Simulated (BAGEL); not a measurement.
# ROHF/6-31G(d) (density fitting with qzvpp-jkfit, spherical functions) run of CH5AsB (SMILES CB[AsH])

Aim: the vertical doublet–quartet gap of CH5AsB at ROHF/6-31G* (density fitting with qzvpp-jkfit, spherical functions), from 2 runs. 

The results are computed with BAGEL 1.2.2.

## Step 1: The system as given

CH5AsB: 8 atoms, total charge 0, spin state doublet. As SMILES, `CB[AsH]`. Geometry: a GFN2-xTB relaxation, a rough one for these elements and not checked as a minimum. This is one conformer, not always the lowest.

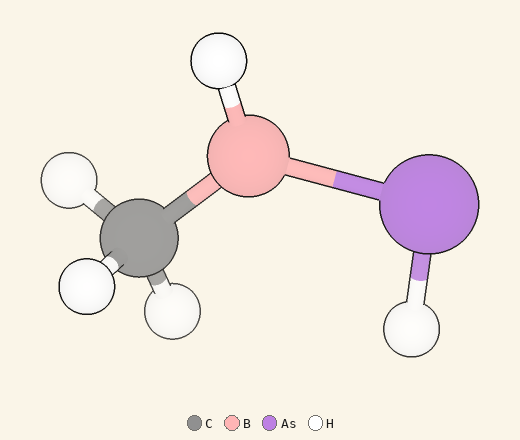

The structure, seen from a chosen angle (carbon grey, boron pink, arsenic purple, hydrogen white).

## Step 2: The energy at ROHF/6-31G(d) (density fitting with qzvpp-jkfit, spherical functions)

job.json

```json
{ "bagel": [

{
  "title": "molecule",
  "basis": "6-31gs.json",
  "df_basis": "qzvpp-jkfit",
  "angstrom": "true",
  "geometry": [
    { "atom": "C", "xyz": [   -0.673280,    0.536400,   -0.333520 ] },
    { "atom": "B", "xyz": [    0.826730,    0.124260,   -0.074820 ] },
    { "atom": "As", "xyz": [    1.378050,   -1.515160,    0.868630 ] },
    { "atom": "H", "xyz": [   -1.391490,   -0.272580,   -0.197260 ] },
    { "atom": "H", "xyz": [   -0.826680,    0.959000,   -1.326330 ] },
    { "atom": "H", "xyz": [   -0.951490,    1.327110,    0.367440 ] },
    { "atom": "H", "xyz": [    1.665210,    0.862310,   -0.450230 ] },
    { "atom": "H", "xyz": [   -0.027070,   -2.021340,    1.146090 ] }
  ]
},
{ "title": "rohf", "nopen": 1 },
{ "title": "print", "file": "orbitals.molden", "orbitals": "true" }

]}
```

The basis set 6-31G* is read from a file made from the Basis Set Exchange's data (not shown).

Started as:

```console
$ BAGEL_NUM_THREADS=1 BAGEL job.json > job.out
```

The log of the run:

```text
* using 1 threads per process

  ===============================================================
  ===============================================================

  *** Geometry ***

  { "atom" : "C", "xyz" : [     -1.272315,      1.013649,     -0.630261 ] },
  { "atom" : "B", "xyz" : [      1.562293,      0.234817,     -0.141389 ] },
  { "atom" : "As", "xyz" : [      2.604137,     -2.863237,      1.641473 ] },
  { "atom" : "H", "xyz" : [     -2.629535,     -0.515102,     -0.372767 ] },
  { "atom" : "H", "xyz" : [     -1.562199,      1.812247,     -2.506400 ] },
  { "atom" : "H", "xyz" : [     -1.798056,      2.507874,      0.694361 ] },
  { "atom" : "H", "xyz" : [      3.146791,      1.629530,     -0.850811 ] },
  { "atom" : "H", "xyz" : [     -0.051155,     -3.819779,      2.165796 ] },

  Number of auxiliary basis functions:      506

  Since a DF basis is specified, we compute 2- and 3-index integrals:
    o Being stored without compression. Storage requirement is 0.020 GB

  Number of basis functions:       70
  Number of electrons      :       49

    * METHOD: MOLECULE                             0.22

  *** Open-shell HF ***

  === Nuclear Repulsion ===
   140.1946458304

      * DIIS with orbital gradients will be used.

  === ROHF iteration (6-31gs.json) ===
      0      -2299.25407978          0.02597608           0.10
      1      -2299.32541746          0.00966231           0.10
      2      -2299.33495093          0.00390002           0.10
      3      -2299.33665481          0.00092154           0.10
      4      -2299.33689511          0.00019232           0.10
      5      -2299.33691732          0.00008409           0.10
      6      -2299.33692253          0.00003097           0.10
      7      -2299.33692299          0.00001145           0.10
      8      -2299.33692302          0.00000450           0.10
      9      -2299.33692300          0.00000251           0.10
     10      -2299.33692300          0.00000197           0.10
     11      -2299.33692302          0.00000104           0.10
     12      -2299.33692302          0.00000048           0.10
     13      -2299.33692301          0.00000022           0.10
     14      -2299.33692301          0.00000011           0.10
     15      -2299.33692301          0.00000005           0.10
     16      -2299.33692301          0.00000002           0.10
     17      -2299.33692301          0.00000001           0.10
     18      -2299.33692301          0.00000001           0.10
    * SCF iteration converged.

    * S^2 (ROHF) is 0.7500

    * Permanent dipole moment:
           (    0.393480,    -0.292557,     0.145080) a.u.

    * METHOD: ROHF                                 2.07

    * METHOD: PRINT                                0.01

  ===============================================================
```

Run time: 2.5 s. Hardware: 1 thread of Arm Neoverse V2, shared host; peak memory 0.11 GiB.

## Step 3: The quartet

hf.json

```json
{ "bagel": [

{
  "title": "molecule",
  "basis": "6-31gs.json",
  "df_basis": "qzvpp-jkfit",
  "angstrom": true,
  "geometry": [
    { "atom": "C", "xyz": [      -0.673280,       0.536400,      -0.333520 ] },
    { "atom": "B", "xyz": [       0.826730,       0.124260,      -0.074820 ] },
    { "atom": "As", "xyz": [       1.378050,      -1.515160,       0.868630 ] },
    { "atom": "H", "xyz": [      -1.391490,      -0.272580,      -0.197260 ] },
    { "atom": "H", "xyz": [      -0.826680,       0.959000,      -1.326330 ] },
    { "atom": "H", "xyz": [      -0.951490,       1.327110,       0.367440 ] },
    { "atom": "H", "xyz": [       1.665210,       0.862310,      -0.450230 ] },
    { "atom": "H", "xyz": [      -0.027070,      -2.021340,       1.146090 ] }
  ]
},

{ "title": "rohf", "nopen": 3 },

{ "title": "print", "file": "orbitals.molden", "orbitals": true }

]}
```

The basis set 6-31G* is read from a file made from the Basis Set Exchange's data (not shown).

Started as:

```console
$ BAGEL_NUM_THREADS=1 BAGEL hf.json > hf.out
```

The log of the run:

```text
* using 1 threads per process

  ===============================================================
  ===============================================================

  *** Geometry ***

  { "atom" : "C", "xyz" : [     -1.272315,      1.013649,     -0.630261 ] },
  { "atom" : "B", "xyz" : [      1.562293,      0.234817,     -0.141389 ] },
  { "atom" : "As", "xyz" : [      2.604137,     -2.863237,      1.641473 ] },
  { "atom" : "H", "xyz" : [     -2.629535,     -0.515102,     -0.372767 ] },
  { "atom" : "H", "xyz" : [     -1.562199,      1.812247,     -2.506400 ] },
  { "atom" : "H", "xyz" : [     -1.798056,      2.507874,      0.694361 ] },
  { "atom" : "H", "xyz" : [      3.146791,      1.629530,     -0.850811 ] },
  { "atom" : "H", "xyz" : [     -0.051155,     -3.819779,      2.165796 ] },

  Number of auxiliary basis functions:      506

  Since a DF basis is specified, we compute 2- and 3-index integrals:
    o Being stored without compression. Storage requirement is 0.020 GB

  Number of basis functions:       70
  Number of electrons      :       49

    * METHOD: MOLECULE                             0.23

  *** Open-shell HF ***

  === Nuclear Repulsion ===
   140.1946458304

      * DIIS with orbital gradients will be used.

  === ROHF iteration (6-31gs.json) ===
      0      -2299.07088607          0.02778950           0.10
      1      -2299.15829769          0.01113551           0.10
      2      -2299.17359828          0.00541311           0.10
      3      -2299.17744841          0.00143851           0.10
      4      -2299.17822279          0.00048604           0.10
      5      -2299.17835692          0.00024527           0.10
      6      -2299.17839588          0.00010890           0.10
      7      -2299.17841485          0.00007244           0.10
      8      -2299.17842088          0.00004622           0.10
      9      -2299.17842536          0.00002627           0.10
     10      -2299.17842861          0.00001484           0.10
     11      -2299.17843069          0.00000668           0.10
     12      -2299.17843204          0.00000321           0.10
     13      -2299.17843265          0.00000146           0.10
     14      -2299.17843275          0.00000070           0.10
     15      -2299.17843287          0.00000043           0.10
     16      -2299.17843285          0.00000027           0.10
     17      -2299.17843286          0.00000020           0.10
     18      -2299.17843286          0.00000013           0.10
     19      -2299.17843286          0.00000007           0.10
     20      -2299.17843287          0.00000004           0.10
     21      -2299.17843287          0.00000002           0.10
     22      -2299.17843288          0.00000001           0.10
    * SCF iteration converged.

    * S^2 (ROHF) is 3.7500

    * Permanent dipole moment:
           (   -0.250943,     1.250288,    -0.728174) a.u.

    * METHOD: ROHF                                 2.52

    * METHOD: PRINT                                0.01

  ===============================================================
```

Run time: 2.9 s. Hardware: 1 thread of Arm Neoverse V2, shared host; peak memory 0.11 GiB.

## Step 4: Results

Level: ROHF/6-31G* (density fitting with qzvpp-jkfit, spherical functions).

| quantity | value |
| --- | --- |
| doublet: total energy | -2299.33692 Eh |
| doublet: dipole moment | 1.30 D |
| doublet: ⟨S²⟩ | 0.750 |
| quartet: total energy | -2299.17843 Eh |
| quartet: dipole moment | 3.73 D |
| quartet: ⟨S²⟩ | 3.750 |
| vertical energy of the quartet above the doublet | 4.313 eV |

What this shows: At this shape the quartet lies 4.31 eV (416 kJ/mol) above the doublet.
